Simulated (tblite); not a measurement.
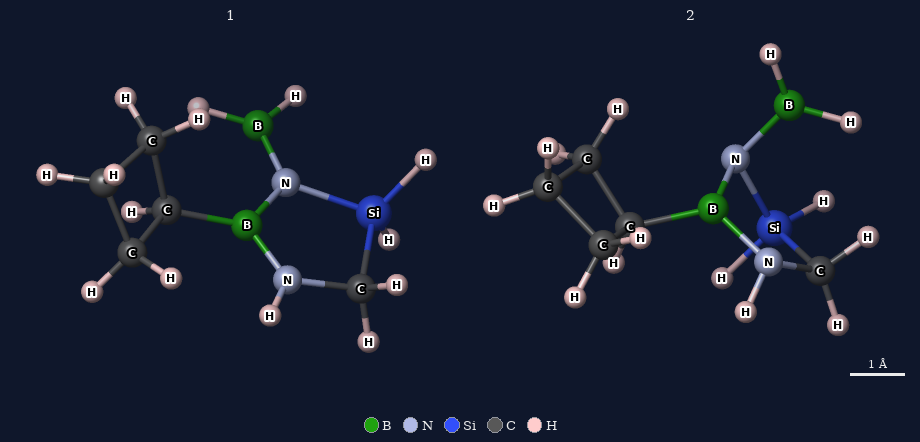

Two geometries of C$_{5}$H$_{14}$B$_{2}$N$_{2}$Si, drawn at one scale. One is the start of a relaxation, the other its converged end. A ball-and-stick model, seen at a tilt.

Computed with GFN2-xTB geometry optimisation, gas phase (tblite). 

**Which of the two is the end point?**

Structure 1 is the relaxed one. Over 213 geometry steps the energy falls by 276.6 kJ/mol. An H atom moves most after the best rigid fit: 3.06 Å. By element the largest moves are H 3.06 Å, B 2.05 Å, Si 1.28 Å, C 0.90 Å, N 0.56 Å. Near-neighbour distances that change, for instance: B–N 1.499 → 1.405 Å, B–N 1.479 → 1.387 Å, B–N 1.530 → 1.470 Å, C–C 1.491 → 1.546 Å. Among the angles between lasting bonds that change: Si–N–B 95.2° → 110.7°, B–N–B 110.9° → 125.9°, B–N–H 111.2° → 125.2°. Among other motions, torsion angles change about C–Si by about 45°.

Timing: the GFN2-xTB geometry optimisation behind this (24 atoms in its input) took 3.9 s of wall time on one thread of Arm Neoverse N1, with a peak memory of 0.18 GiB. The host was shared with other jobs.
